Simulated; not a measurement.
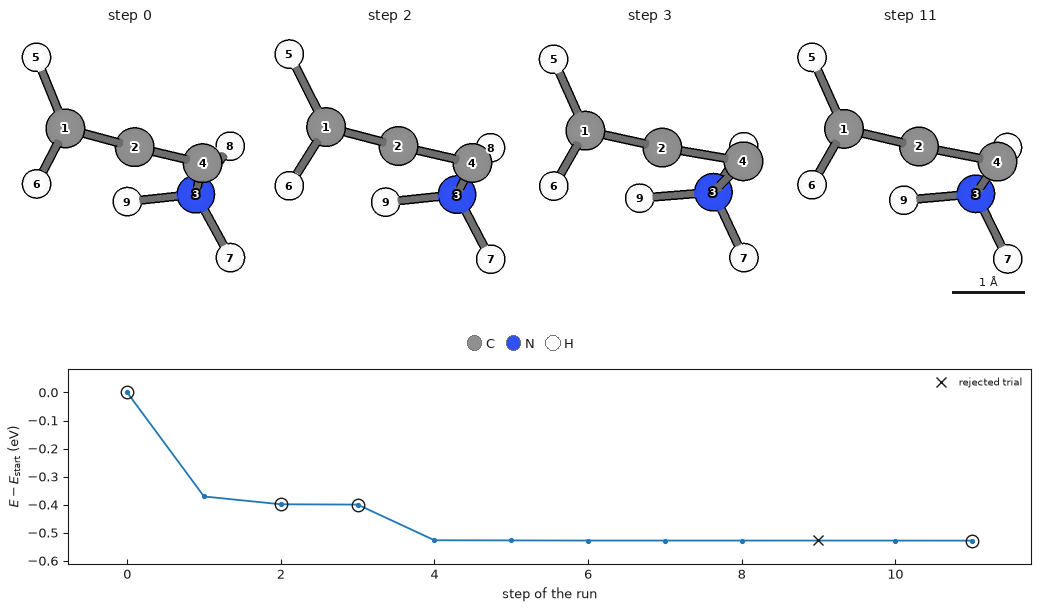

Frames of a relaxation of C$_{3}$H$_{5}$N, marked on the history of the run. A ball-and-stick model, seen from a free direction.



Method: RKS PBE-D4/def2-SVP. Set-up: force threshold 0.03 eV/Å; at most 250 steps.

Question: Describe the path.

Answer: The energy falls by 0.528 eV in 10 accepted moves (11 points after the start). The largest force component goes from 6.1 to 0.0095 eV/Å. The line search rejected the trial step at point 9 of the run, counted from 0. The largest move after the best rigid fit is that of C4, 0.22 Å. Largest moves by element: C 0.22 Å, H 0.08 Å, N 0.02 Å. Among the contacts that change: C2–C4 1.211 → 1.309 Å, N3–C4 1.447 → 1.525 Å, N3–H9 1.020 → 1.054 Å, C1–C2 1.308 → 1.335 Å. Among the angles between lasting bonds that change: C2–C4–N3 124.1° → 111.1°, C4–N3–H9 113.0° → 117.5°, H5–C1–H6 119.4° → 116.6°. From step 0 to 2: C4 moves most (0.14 Å), energy −0.398 eV. From step 2 to 3: H9 moves most (0.20 Å), energy −0.001 eV. From step 3 to 11: H9 moves most (0.11 Å), energy −0.128 eV.

Time and hardware: the run behind this (9 atoms in its input) took 14 s of wall time on 2 threads of Arm Neoverse V1. The command was `dft run in.yaml --threads 2 --pin off --events-out ev --progress --plain --max-ram 4352MiB`. The host was shared, so the time is rough. The program was a development build.
